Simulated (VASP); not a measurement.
# Zr(0001), layer by layer

A slab of 7 layers with Zr(0001) faces, not relaxed. A PBE calculation by VASP (a plane-wave cutoff of 350 eV and 9 × 9 × 1 k-points). The map gives each layer's density of states an atom. Energies come in steps of 0.2 eV.

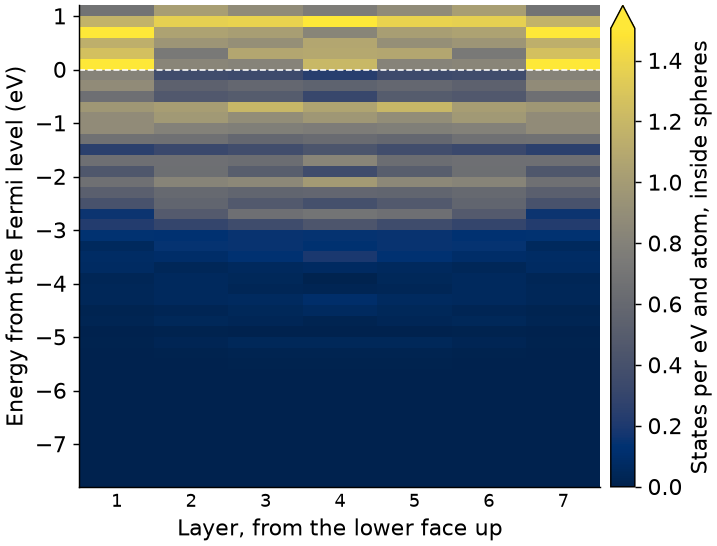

On average between −4 and −2 eV the outermost layers have 0.23 states per eV and atom, the middle layer 0.36.

Cost of the run (VASP, SCF, PBE, Zr, 7 atoms, k-mesh 9×9×1, cutoff 350 eV): 26 s of wall time on 4 MPI ranks of AMD EPYC 9R45 (Zen 5), shared host.
